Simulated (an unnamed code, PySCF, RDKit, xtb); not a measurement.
# Solving CH3NaSeSi, step by step, part 2 of 2

Task: start from the formula CH3NaSeSi, draw up candidate structures, narrow them down in stages, and characterise the one that lies lowest at 400 K.

xtb, the unnamed code and PySCF; isolated molecules. Earlier steps stand in the parts before.

## 10. c921a at MP2/def2-TZVPP

input.yaml

```yaml
crystal:
  periodic: [false, false, false]
  atoms:
    - symbol: C
      position_ang: [-1.536363, -0.549287, -0.195588]
    - symbol: Na
      position_ang: [-0.246273, -4.664570, 1.596511]
    - symbol: Se
      position_ang: [0.836439, -2.880464, -0.142144]
    - symbol: Si
      position_ang: [-1.152317, -2.242145, 0.588035]
    - symbol: H
      position_ang: [-1.090066, 0.227768, 0.451094]
    - symbol: H
      position_ang: [-1.088192, -0.449435, -1.196375]
    - symbol: H
      position_ang: [-2.619688, -0.355035, -0.245687]
basis:
  gaussian: {orbitals: def2-TZVPP}
correlation: {method: mp2, frozen_orbitals: {Si: 5, H: 0, Se: 9, Na: 1, C: 1}}
```

Started as:

```
$ dft run input.yaml --threads 1 --pin off --max-ram 2610MiB --events-out events.jsonl --progress --plain --runs-dir runs
```

The log of the run, cut to the lines that bear on the results:

```text
Warning: RAYON_NUM_THREADS=1 ignored (pool sized by the plan → 1); use --threads N
Functional definition: HF
  name "HF"
[...]
1274 factors; integrals over basis functions are off by at most 1.2e-3 eV
[...]
mean field -78649.59803258 eV, -2890.3194170852 hartree, gradient 2.6e-6 eV, S^2 0.000000; 1 other end points of the search recorded, 0 dependent functions left out; unrestricted orbitals would lower it
16 core orbitals not correlated: weight in the atoms' cores, before any rotation towards them, 1.000 or more for the frozen orbitals, at most 0.000 for the correlated occupied ones
reference -78649.59803258 eV, -2890.3194170852 hartree; 18, 18 occupied and 161, 161 virtual orbitals, 1274 factors
second order -19.75798943 eV of doubles, -0.00000000 eV of singles
Total energy: -78669.35602202 eV, -2891.0455098044 hartree
```

Run time: 29 s. Hardware: 1 thread of AMD EPYC (Zen 3), shared host; peak memory 0.43 GiB.

## 11. c675a at CCSD(T)/def2-SVP

input.yaml

```yaml
crystal:
  periodic: [false, false, false]
  atoms:
    - {symbol: C, position_ang: [-1.592616, -1.874449, 0.561464]}
    - {symbol: Na, position_ang: [0.785702, -2.388072, -0.592715]}
    - {symbol: Se, position_ang: [0.392572, 0.166057, -1.138175]}
    - {symbol: Si, position_ang: [-1.530735, 0.016157, -0.036585]}
    - {symbol: H, position_ang: [-0.763185, -2.123490, 1.255746]}
    - {symbol: H, position_ang: [-2.517809, -2.070385, 1.128549]}
    - {symbol: H, position_ang: [-1.613557, -2.584920, -0.291060]}
basis:
  gaussian: {orbitals: def2-SVP}
correlation: {method: ccsd_t, frozen_orbitals: {Si: 5, H: 0, Se: 9, Na: 1, C: 1}}
```

Started as:

```
$ dft run input.yaml --threads 1 --pin off --max-ram 2610MiB --events-out events.jsonl --progress --plain --runs-dir runs
```

The log of the run, cut to the lines that bear on the results:

```text
Warning: RAYON_NUM_THREADS=1 ignored (pool sized by the plan → 1); use --threads N
[... 2 set-up lines as earlier in the session ...]
[...]
913 factors; integrals over basis functions are off by at most 9.5e-4 eV
[...]
mean field -78635.75659604 eV, -2889.8107536744 hartree, gradient 2.8e-6 eV, S^2 0.000000; 1 other end points of the search recorded, 0 dependent functions left out; unrestricted orbitals would lower it
[...]
16 core orbitals not correlated: weight in the atoms' cores, before any rotation towards them, 1.000 or more for the frozen orbitals, at most 0.000 for the correlated occupied ones
reference -78635.75659604 eV, -2889.8107536744 hartree; 18, 18 occupied and 60, 60 virtual orbitals, 913 factors
second order -12.83904531 eV of doubles, -0.00000000 eV of singles
cycle   1  -13.16356533 eV  change   -3.2e-1 eV  update   9.9e-2
[...]
cycle  10  -13.61984870 eV  change    2.9e-5 eV  update   3.0e-5
perturbative correction -0.46187999 eV, -0.0169737767 hartree
Total energy: -78649.83832474 eV, -2890.3282476591 hartree
```

Run time: 29 s. Hardware: 1 thread of AMD EPYC (Zen 3), shared host; peak memory 0.34 GiB.

For c921a, c675a the log finds that unrestricted Hartree-Fock orbitals lie lower, a sign to watch the closed-shell reference there.

## 12. Free energies and the winner

Energies in kcal/mol from c921a; G adds the thermal terms to the CCSD(T)/def2-SVP + MP2/def2-TZVPP - MP2/def2-SVP energy.

```csv
label,SMILES,spin,PBE0-D3(BJ)/def2-SVP,HF/def2-SVP,MP2/def2-SVP,CCSD(T)/def2-SVP + MP2/def2-TZVPP - MP2/def2-SVP,G,share at equilibrium,T1
c921a,[CH3][Si]1[Na][Se]1 ‡,singlet,0.0,0.0,0.0,0.0,0.0,99.2 %,0.014
c786a,[CH2]1[Na]2[Se][SiH]12 ‡,singlet,6.8,7.9,5.5,3.8,4.0,0.6 %,0.012
c675a,[CH3]1[Na][Se][Si]1 ‡,singlet,4.3,5.1,4.5,3.4,4.9,0.2 %,0.014
```

‡ marks the bonded skeleton alone, with all bonds drawn single: no Lewis structure was assigned that passes a check against the bond lengths.

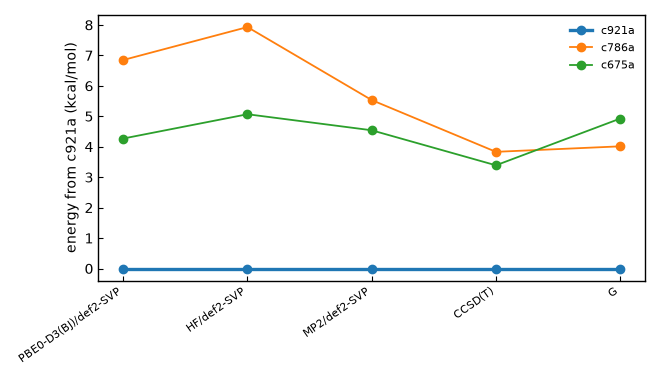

The finalists at each level, measured from c921a.

Lowest found: c921a, `[CH3][Si]1[Na][Se]1` ‡, a singlet of point group C1. Bond lengths: Na2–Se3 2.716 Å, C1–Si4 1.905 Å, Na2–Si4 2.776 Å, Se3–Si4 2.213 Å, C1–H5 1.105 Å, C1–H6 1.101 Å, C1–H7 1.102 Å. Some angles: Na2–Se3–Si4 67.7°, Se3–Na2–Si4 47.5°, C1–Si4–Na2 172.3°, C1–Si4–Se3 107.6°, Na2–Si4–Se3 64.8°, Si4–C1–H5 107.6°, Si4–C1–H6 111.9°, Si4–C1–H7 111.9°, H5–C1–H6 107.7°, H5–C1–H7 107.4°.

```xyz
7

C    -1.5364   -0.5493   -0.1956
Na   -0.2463   -4.6646    1.5965
Se    0.8364   -2.8805   -0.1421
Si   -1.1523   -2.2421    0.5880
H    -1.0901    0.2278    0.4511
H    -1.0882   -0.4494   -1.1964
H    -2.6197   -0.3550   -0.2457
```

‡ marks the bonded skeleton alone, with all bonds drawn single: no Lewis structure was assigned that passes a check against the bond lengths.

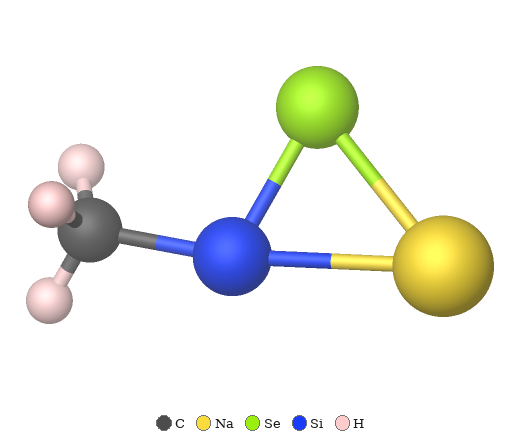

The lowest structure found, seen from a chosen angle (carbon dark grey, sodium yellow, selenium green, silicon blue, hydrogen pink).

## 13. Density, orbitals and dipole (PBE0/def2-TZVPD)

input.yaml

```yaml
crystal:
  periodic: [false, false, false]
  atoms:
    - {symbol: C, position_ang: [-1.536363, -0.549287, -0.195588]}
    - {symbol: Na, position_ang: [-0.246273, -4.664570, 1.596511]}
    - {symbol: Se, position_ang: [0.836439, -2.880464, -0.142144]}
    - {symbol: Si, position_ang: [-1.152317, -2.242145, 0.588035]}
    - {symbol: H, position_ang: [-1.090066, 0.227768, 0.451094]}
    - {symbol: H, position_ang: [-1.088192, -0.449435, -1.196375]}
    - {symbol: H, position_ang: [-2.619688, -0.355035, -0.245687]}
basis:
  gaussian: {orbitals: def2-TZVPD}
hamiltonian: {xc: pbe0}
output: {forces: true, orbitals: {seedname: orbitals}}
```

Started as:

```
$ dft run input.yaml --threads 1 --pin off --max-ram 2610MiB --events-out events.jsonl --progress --plain --runs-dir runs
```

The log of the run, cut to the lines that bear on the results:

```text
Warning: RAYON_NUM_THREADS=1 ignored (pool sized by the plan → 1); use --threads N
[... 2 set-up lines as earlier in the session ...]
[...]
1406 factors; their error is unknown
[...]
mean field -78716.31678036 eV, -2892.7712858423 hartree, gradient 2.8e-5 eV, S^2 0.000000; 0 other end points of the search recorded, 0 dependent functions left out
[...]
reference -78716.31683383 eV, -2892.7712878073 hartree; 34, 34 occupied and 165, 165 virtual orbitals, 1406 factors
[...]
Atom 2 at     0.836439    -2.880464    -0.142144 Å, force    -0.112875     0.010182     0.058618 eV/Å
Atom 3 at    -1.152317    -2.242145     0.588035 Å, force     0.097340     0.092036    -0.110226 eV/Å
Atom 4 at    -1.090066     0.227768     0.451094 Å, force    -0.104053    -0.179893    -0.143304 eV/Å
Atom 5 at    -1.088192    -0.449435    -1.196375 Å, force    -0.119504    -0.032957     0.257747 eV/Å
Atom 6 at    -2.619688    -0.355035    -0.245687 Å, force     0.267168    -0.048502     0.012646 eV/Å
Dipole moment:    -0.291247    -1.036880     0.825264 e Å
```

Wall time 33 s (1 thread of AMD EPYC (Zen 3), shared host); peak memory 0.58 GiB.

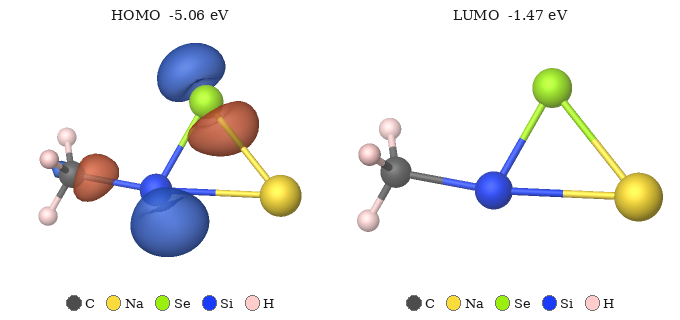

Frontier orbitals of this run, surfaces at ±0.2 Å^-3/2.

## 14. Frequencies after a tight-binding relaxation (GFN2-xTB)

start.xyz

```xyz
7
c921a
C     -1.536363    -0.549287    -0.195588
Na    -0.246273    -4.664570     1.596511
Se     0.836439    -2.880464    -0.142144
Si    -1.152317    -2.242145     0.588035
H     -1.090066     0.227768     0.451094
H     -1.088192    -0.449435    -1.196375
H     -2.619688    -0.355035    -0.245687
```

Started as:

```
$ xtb start.xyz --gfn 2 --ohess tight
```

The log of the run, cut to the lines that bear on the results:

```text
[...]
         ::                     SUMMARY                     ::
         :::::::::::::::::::::::::::::::::::::::::::::::::::::
         :: total energy              -8.837483886663 Eh    ::
         :: gradient norm              0.000149466498 Eh/a0 ::
         :: HOMO-LUMO gap              1.578028402274 eV    ::
         ::.................................................::
         :: SCC energy                -8.910209787630 Eh    ::
         :: -> isotropic ES            0.079783892499 Eh    ::
         :: -> anisotropic ES         -0.009842242057 Eh    ::
         :: -> anisotropic XC          0.000062015085 Eh    ::
         :: -> dispersion             -0.004230093392 Eh    ::
         :: repulsion energy           0.072725900967 Eh    ::
         :: add. restraining           0.000000000000 Eh    ::
         :: total charge              -0.000000000000 e     ::
         :::::::::::::::::::::::::::::::::::::::::::::::::::::
[...]
          | TOTAL ENERGY               -8.837483886666 Eh   |
          | TOTAL ENTHALPY             -8.792040571869 Eh   |
          | TOTAL FREE ENERGY          -8.833323919740 Eh   |
          | GRADIENT NORM               0.000149478989 Eh/α |
[...]
```

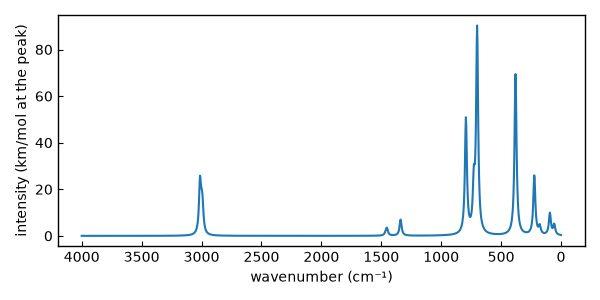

Harmonic infrared spectrum, unscaled, lines broadened by 10 cm⁻¹.

## 15. Electronic excitations (TD-B3LYP/def2-SVPD)

An in-house driver calls PySCF's response routines at TD-B3LYP/def2-SVPD; it has no typed input.

The log of the run:

```text
coarse grid: 32456 points
cycle   1  E = -2892.8271789123  dE = -7.630e-01  |g| = 4.459e-01  |ddm| = 3.034e+00
cycle   2  E = -2892.6263529636  dE =  2.008e-01  |g| = 8.343e-01  |ddm| = 2.126e+00
cycle   3  E = -2892.8917562690  dE = -2.654e-01  |g| = 1.956e-01  |ddm| = 1.434e+00
cycle   4  E = -2892.9017451824  dE = -9.989e-03  |g| = 5.667e-02  |ddm| = 3.040e-01
cycle   5  E = -2892.9028434694  dE = -1.098e-03  |g| = 1.334e-02  |ddm| = 1.015e-01
cycle   6  E = -2892.9029115102  dE = -6.804e-05  |g| = 1.964e-03  |ddm| = 2.559e-02
cycle   7  E = -2892.9029131562  dE = -1.646e-06  |g| = 3.954e-04  |ddm| = 4.416e-03
final grid: 63640 points
cycle   8  E = -2892.9029824419  dE = -4.047e-08  |g| = 5.971e-04  |ddm| = 3.335e-03
cycle   9  E = -2892.9029821163  dE =  3.256e-07  |g| = 1.145e-03  |ddm| = 2.749e-03
cycle  10  E = -2892.9029825802  dE = -4.639e-07  |g| = 1.320e-04  |ddm| = 1.756e-03
cycle  11  E = -2892.9029825866  dE = -6.460e-09  |g| = 2.317e-05  |ddm| = 2.669e-04
cycle  12  E = -2892.9029825868  dE = -2.015e-10  |g| = 5.373e-06  |ddm| = 4.291e-05
converged SCF energy = -2892.9029825868

Static polarisability (au): isotropic 102.876, principal 75.298 109.716 123.615

Singlet excitations
state   eV       nm        f      main configurations
  1   2.4190    512.5   0.00452   H->L 0.75, H->L+1 0.24
  2   2.4384    508.5   0.00560   H->L+1 0.75, H->L 0.24
  3   3.5750    346.8   0.00695   H-1->L 0.98
  4   3.6969    335.4   0.00729   H-2->L+1 0.97
  5   3.9212    316.2   0.08844   H-2->L 0.86
  6   4.0978    302.6   0.03897   H->L+2 0.46, H->L+3 0.34, H-1->L+1 0.17
  7   4.1066    301.9   0.02351   H->L+3 0.64, H->L+2 0.20, H-1->L+1 0.14
  8   4.2517    291.6   0.16813   H-1->L+1 0.47, H->L+2 0.28, H-2->L 0.12

Triplet excitations (Tamm-Dancoff, eV): 1.6609 2.2902 2.8296
```

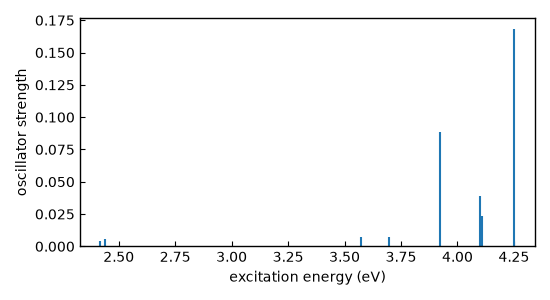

Vertical excitations as sticks.

The roots found:

```csv
excited state,energy (eV),strength
1,2.419,0.0045
2,2.438,0.0056
3,3.575,0.0069
4,3.697,0.0073
5,3.921,0.0884
6,4.098,0.0390
7,4.107,0.0235
8,4.252,0.1681
```

## 16. NMR shieldings (GIAO PBE0/pcSseg-1)

An in-house driver calls PySCF's response routines at GIAO PBE0/pcSseg-1; it has no typed input.

The log of the run:

```text
coarse grid: 32456 points
cycle   1  E = -2892.4073079464  dE = -8.878e-01  |g| = 7.069e-01  |ddm| = 2.600e+00
cycle   2  E = -2892.3472690860  dE =  6.004e-02  |g| = 5.776e-01  |ddm| = 1.427e+00
cycle   3  E = -2892.4363509973  dE = -8.908e-02  |g| = 3.437e-01  |ddm| = 1.266e+00
cycle   4  E = -2892.4702358231  dE = -3.388e-02  |g| = 5.814e-02  |ddm| = 4.676e-01
cycle   5  E = -2892.4707509766  dE = -5.152e-04  |g| = 2.176e-02  |ddm| = 7.963e-02
cycle   6  E = -2892.4709136982  dE = -1.627e-04  |g| = 3.353e-03  |ddm| = 3.319e-02
cycle   7  E = -2892.4709179147  dE = -4.217e-06  |g| = 5.019e-04  |ddm| = 5.880e-03
final grid: 63640 points
cycle   8  E = -2892.4710071569  dE = -1.174e-07  |g| = 3.752e-04  |ddm| = 1.730e-03
cycle   9  E = -2892.4710071629  dE = -5.963e-09  |g| = 3.607e-04  |ddm| = 9.038e-04
cycle  10  E = -2892.4710071987  dE = -3.580e-08  |g| = 8.195e-05  |ddm| = 4.799e-04
cycle  11  E = -2892.4710072005  dE = -1.834e-09  |g| = 1.846e-05  |ddm| = 1.170e-04
cycle  12  E = -2892.4710072006  dE = -1.155e-10  |g| = 4.878e-06  |ddm| = 3.166e-05
converged SCF energy = -2892.4710072006

GIAO shielding tensors (ppm)
atom      isotropic    diamagn.    paramagn.     s11        s22        s33       span
  0 C      145.137     253.489    -108.352    108.165    147.064    180.181     72.016
  1 Na     548.911     627.202     -78.291    528.284    533.600    584.848     56.564
  2 Se     282.985    3002.357   -2719.372  -1974.753    920.910   1902.798   3877.551
  3 Si    -256.105     877.480   -1133.585   -958.150   -142.288    332.122   1290.272
  4 H       30.151      31.792      -1.641     26.371     29.864     34.218      7.847
  5 H       29.246      31.364      -2.118     25.957     29.088     32.694      6.737
  6 H       28.642      29.378      -0.737     26.217     27.260     32.449      6.232
```

Isotropic shieldings (absolute, not shifts; non-relativistic, which misses 10 ppm and more beside bromine and heavier atoms):

```csv
atoms,shielding (ppm)
C1,145.1
Na2,548.9
Se3,283.0
Si4,-256.1
H5,30.15
H6,29.25
H7,28.64
```

## 17. The cation at the same geometry (PBE0/def2-TZVPD)

input.yaml: that of step 13 with these lines changed.

```diff
@@ -11,4 +11,9 @@
 basis:
-  gaussian: {orbitals: def2-TZVPD}
-hamiltonian: {xc: pbe0}
-output: {forces: true, orbitals: {seedname: orbitals}}
+  gaussian:
+    orbitals: def2-TZVPD
+total_charge: 1
+magnetization:
+  spin_polarized: true
+  initial_magnetization: 1
+hamiltonian:
+  xc: {name: PBE0}
```

Started as:

```
$ dft run input.yaml --threads 1 --pin off --max-ram 2610MiB --events-out events.jsonl --progress --plain --runs-dir runs
```

The log of the run, cut to the lines that bear on the results:

```text
Warning: RAYON_NUM_THREADS=1 ignored (pool sized by the plan → 1); use --threads N
[... 2 set-up lines as earlier in the session ...]
[...]
1406 factors; their error is unknown
[...]
mean field -78709.45348528 eV, -2892.5190644002 hartree, gradient 2.9e-5 eV, S^2 0.760360; 4 other end points of the search recorded, 0 dependent functions left out
reference -78709.45352355 eV, -2892.5190658067 hartree; 34, 33 occupied and 165, 166 virtual orbitals, 1406 factors
Total energy: -78709.45352355 eV, -2892.5190658067 hartree
```

Wall time 81 s (1 thread of AMD EPYC (Zen 3), shared host); peak memory 0.73 GiB.

Difference from the parent: 6.86 eV.

## 18. The anion at the same geometry (PBE0/def2-TZVPD)

input.yaml

```yaml
crystal:
  periodic: [false, false, false]
  atoms:
    - symbol: C
      position_ang: [-1.536363, -0.549287, -0.195588]
    - symbol: Na
      position_ang: [-0.246273, -4.664570, 1.596511]
    - symbol: Se
      position_ang: [0.836439, -2.880464, -0.142144]
    - symbol: Si
      position_ang: [-1.152317, -2.242145, 0.588035]
    - symbol: H
      position_ang: [-1.090066, 0.227768, 0.451094]
    - symbol: H
      position_ang: [-1.088192, -0.449435, -1.196375]
    - symbol: H
      position_ang: [-2.619688, -0.355035, -0.245687]
basis:
  gaussian:
    orbitals: def2-TZVPD
total_charge: -1
magnetization:
  spin_polarized: true
  initial_magnetization: 1
hamiltonian:
  xc: pbe0
scf:
  lower_state_search: "off"
```

Started as:

```
$ dft run input.yaml --threads 1 --pin off --max-ram 2610MiB --events-out events.jsonl --progress --plain --runs-dir runs
```

The log of the run, cut to the lines that bear on the results:

```text
Warning: RAYON_NUM_THREADS=1 ignored (pool sized by the plan → 1); use --threads N
[... 2 set-up lines as earlier in the session ...]
[...]
1406 factors; their error is unknown
[...]
mean field -78716.92574363 eV, -2892.7936648298 hartree, gradient 9.7e-6 eV, S^2 0.750199; 0 other end points of the search recorded, 0 dependent functions left out
reference -78716.92583061 eV, -2892.7936680262 hartree; 35, 34 occupied and 164, 165 virtual orbitals, 1406 factors
Total energy: -78716.92583061 eV, -2892.7936680262 hartree
Checks for a lower state left out: stability, starts, cluster_reference, orbital_swaps, neighbouring_geometries, increment
```

It took 43 s on 1 thread of AMD EPYC (Zen 3), shared host; peak memory 0.62 GiB.

Parent less the species with the added electron: 0.61 eV.

## 19. The triplet at the same geometry (PBE0/def2-TZVPD)

input.yaml

```yaml
crystal:
  periodic: [false, false, false]
  atoms:
    - {symbol: C, position_ang: [-1.536363, -0.549287, -0.195588]}
    - {symbol: Na, position_ang: [-0.246273, -4.664570, 1.596511]}
    - {symbol: Se, position_ang: [0.836439, -2.880464, -0.142144]}
    - {symbol: Si, position_ang: [-1.152317, -2.242145, 0.588035]}
    - {symbol: H, position_ang: [-1.090066, 0.227768, 0.451094]}
    - {symbol: H, position_ang: [-1.088192, -0.449435, -1.196375]}
    - {symbol: H, position_ang: [-2.619688, -0.355035, -0.245687]}
basis:
  gaussian: {orbitals: def2-TZVPD}
magnetization: {spin_polarized: true, initial_magnetization: 2}
hamiltonian: {xc: pbe0}
```

Started as:

```
$ dft run input.yaml --threads 1 --pin off --max-ram 2610MiB --events-out events.jsonl --progress --plain --runs-dir runs
```

The log of the run, cut to the lines that bear on the results:

```text
Warning: RAYON_NUM_THREADS=1 ignored (pool sized by the plan → 1); use --threads N
[... 2 set-up lines as earlier in the session ...]
[...]
1406 factors; their error is unknown
[...]
mean field -78714.76351588 eV, -2892.7142044257 hartree, gradient 6.2e-5 eV, S^2 2.011346; 3 other end points of the search recorded, 0 dependent functions left out
reference -78714.76357997 eV, -2892.7142067807 hartree; 35, 33 occupied and 164, 166 virtual orbitals, 1406 factors
Total energy: -78714.76357997 eV, -2892.7142067807 hartree
```

Wall time 75 s (1 thread of AMD EPYC (Zen 3), shared host); peak memory 0.76 GiB.

It lies 1.55 eV above the singlet.

## 20. What came out

The summary covers parts 1 to 2.

```
                                                       quantity                                                                      value
                                         lowest structure found                                         [CH3][Si]1[Na][Se]1 ‡, singlet, C1
                                                  next finalist                [CH2]1[Na]2[Se][SiH]12 ‡, singlet, 4.0 kcal/mol higher in G
                      share at equilibrium, among the finalists                                                                     99.2 %
                                                         funnel  121 starts, 81 minima at GFN2-xTB, 13 screening runs, 5 relaxed, 3 ranked
harmonic wavenumbers, lowest and highest (PBE0-D3(BJ)/def2-SVP)                                                           37 and 3166 cm⁻¹
                            rotational constants, same geometry                                              0.1244, 0.07324, 0.04651 cm⁻¹
                                dipole moment (PBE0/def2-TZVPD)                                                                     6.52 D
                                  HOMO energy (PBE0/def2-TZVPD)                                                                   -5.06 eV
                                  LUMO energy (PBE0/def2-TZVPD)                                                                   -1.47 eV
                                HOMO–LUMO gap (PBE0/def2-TZVPD)                                                                    3.60 eV
                         lowest excitation (TD-B3LYP/def2-SVPD)                                                        2.42 eV (f = 0.005)
                   strongest of the states computed, same level                                                        4.25 eV (f = 0.168)
            lowest triplet excitation, same level, Tamm-Dancoff                                                                    1.66 eV
                                     vertical ionisation energy                                                                    6.86 eV
                                     vertical electron affinity                                                                    0.61 eV
                                  vertical triplet less singlet                                                                   +1.55 eV
```

**Reading.** The lowest structure found is `[CH3][Si]1[Na][Se]1` ‡. The margin of 4.0 kcal/mol over the next finalist is beyond the usual error of the last level; it says nothing of structures that weren't ranked. PBE0-D3(BJ)/def2-SVP, HF/def2-SVP and MP2/def2-SVP already put its bonding pattern lowest among the structures in one piece. The search is not exhaustive (a finite list of starts, one conformer a finalist), so a lower isomer can't be ruled out. Patterns outside the rules of the enumeration were met only by chance. Bonds to the alkali or alkaline-earth atom are largely ionic, and its place along soft bends is ill-defined.

‡ marks the bonded skeleton alone, with all bonds drawn single: no Lewis structure was assigned that passes a check against the bond lengths.
